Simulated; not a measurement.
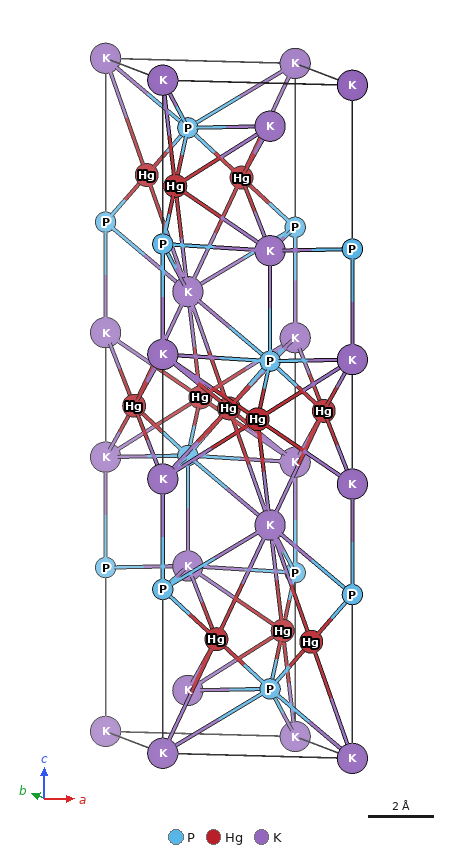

The crystal in a ball-and-stick representation, seen slightly off an axis. The edges of the conventional unit cell are marked. Cell: a = 6.04 Å, b = 6.04 Å, c = 21.05 Å, α = 90.00°, β = 90.00°, γ = 120.00°.

Provenance: a generated cell, made by putting these elements into a known structure type (the compound may or may not exist in this form); not relaxed. A calculation with the program used it as input.

**Describe the crystal.**

Chemical formula K3Hg3P2. Space group R-3m (No. 166), lattice rhombohedral (trigonal R). One cell contains 9 K, 9 Hg, 6 P, 24 atoms in all.

Setup: unnamed code, DFT, PAW plane waves, r2SCAN, spin-orbit; an energy cutoff of 500 eV, k-points about 0.22 Å⁻¹ apart, Fermi-Dirac smearing of 0.1 eV, no moments seeded, so the run stays non-magnetic, spinor wavefunctions.

**What does the calculation say: metal or gapped?**

A metal: bands cross the Fermi level.

**Give the Bader charge of each element.**

K +0.74 e; Hg -0.37 e; P -0.55 e.

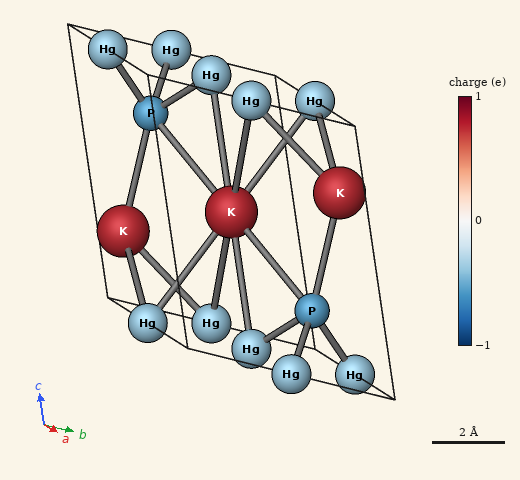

The atoms coloured by those charges. The run's cell of 8 atoms is drawn, so axes and origin can differ from the first picture.

**Does this geometry sit at a stationary point of the energy?**

No. The largest force is 2.11 eV/Å, on P. The pressure is 4.5 GPa, so the cell would expand.

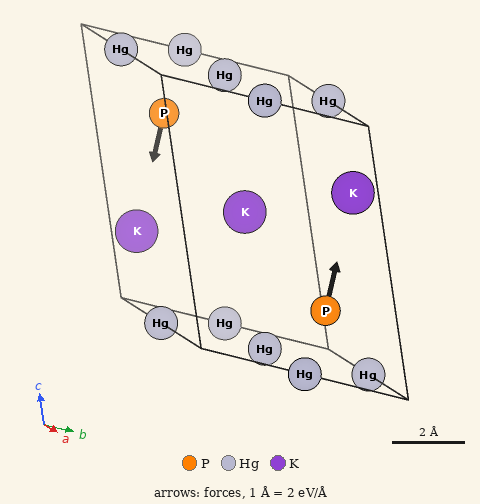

The forces as arrows. The run's cell of 8 atoms is drawn, so axes and origin can differ from the first picture.

Run time: the run behind this (8 atoms in its input) needed 2.6 min of wall time on 4 threads (processor not recorded). The program was a development build.
